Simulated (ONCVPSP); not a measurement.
Nb: pseudopotential generation

System: niobium (Nb, Z = 41), core [Ar] 3d10, reference valence 4s2 4p6 4d4 5s1, valence charge 13.
Method: ONCV potential, LDA (Perdew-Zunger), scalar-relativistic, made with ONCVPSP 4.0.1.

### The input
```
# ATOM AND REFERENCE CONFIGURATION
# atsym  z   nc   nv     iexc    psfile
  Nb 41.00    6    4        3      upf
#
#   n    l    f
    1    0    2.00
    2    0    2.00
    2    1    6.00
    3    0    2.00
    3    1    6.00
    3    2   10.00
    4    0    2.00
    4    1    6.00
    4    2    4.00
    5    0    1.00
#
# PSEUDOPOTENTIAL AND OPTIMIZATION
# lmax
    2
#
#   l,   rc,      ep,       ncon, nbas, qcut
    0    1.85    0.00    3    7    6.90
    1    2.15    0.00    4    6    6.50
    2    1.85    0.00    3    8    5.10
#
# LOCAL POTENTIAL
# lloc, lpopt,  rc(5),   dvloc0
    4    5    1.45    0.00
#
# VANDERBILT-KLEINMAN-BYLANDER PROJECTORs
# l, nproj, debl
    0    2    1.60
    1    2    1.10
    2    3    0.40
#
# MODEL CORE CHARGE
# icmod, fcfact, rcfact
    0    0.00    0.00
#
# LOG DERIVATIVE ANALYSIS
# epsh1, epsh2, depsh
   -4.00    5.00    0.02
#
# OUTPUT GRID
# rlmax, drl
    6.00    0.01
#
# TEST CONFIGURATIONS
# ncnf
    4
# nvcnf
#   n    l    f
    4
    4    0    2.00
    4    1    6.00
    4    2    4.00
    5    0    0.00
#
    4
    4    0    2.00
    4    1    6.00
    4    2    3.00
    5    0    0.00
#
    4
    4    0    2.00
    4    1    6.00
    4    2    2.00
    5    0    0.00
#
    4
    4    0    2.00
    4    1    5.00
    4    2    4.00
    5    0    1.00
#
```

Launched with:
```bash
oncvpsp.x < Nb.dat > Nb.out
```

### Log (extracts)
```
ONCVPSP  (Optimized Norm-Conservinng Vanderbilt PSeudopotential)
scalar-relativistic version 4.0.1

ONCVPSP  (Optimized Norm-Conservinng Vanderbilt PSeudopotential)
scalar-relativistic version 4.0.1 03/01/2019

While it is not required under the terms of the GNU GPL, it is
suggested that you cite D. R. Hamann, Phys. Rev. B 88, 085117 (2013)
in any publication utilizing these pseudopotentials.

test_data: must have ncon+3 <= nbas <= ncon+5, l=   1
 for nproj=2
ERROR: test_data found   1 ERROR; stopping
```

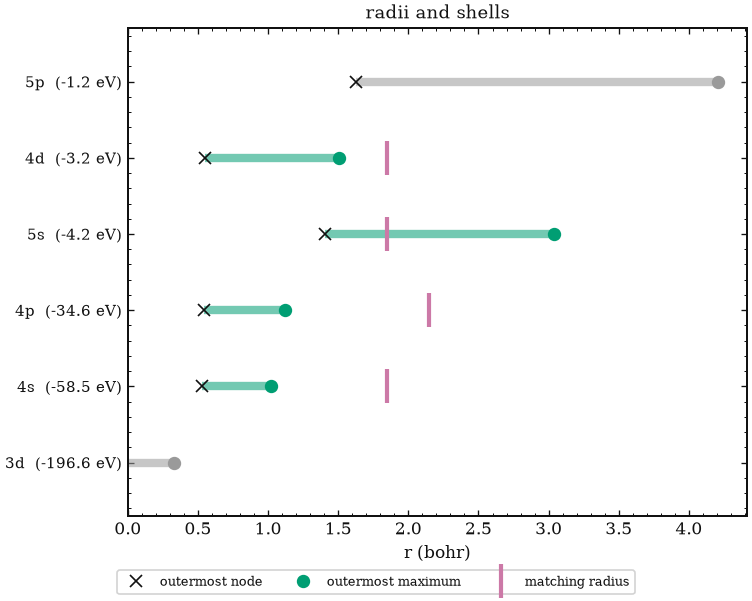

Figure 1. Outer shells of the all-electron reference atom: each bar runs from the outermost node (or the nucleus) to the outermost maximum of u(r); the tick is the radius chosen for the pseudo-wave. Shells without a tick have no pseudo-wave of their own. Levels, nodes and maxima are from ld1.x, scalar-relativistic.

- Radii against the shells: 4s: 1.85 bohr, outside the maximum; 4p: 2.15 bohr, outside the maximum; 5s: 1.85 bohr, between node and maximum; 4d: 1.85 bohr, outside the maximum.

### Outcome

```
quantity                      value
 outcome     refused by the program
hardware  1 CPU thread, shared host
```

### Diagnosis

The generator stopped with the message “test_data: must have ncon+3 <= nbas <= ncon+5, l= 1”. In words: the input breaks a rule of the program on the basis size: nbas must lie between ncon + 3 and ncon + 5.

The ONCVPSP run behind this lasted 0.01 s of wall time on one thread (processor not recorded).
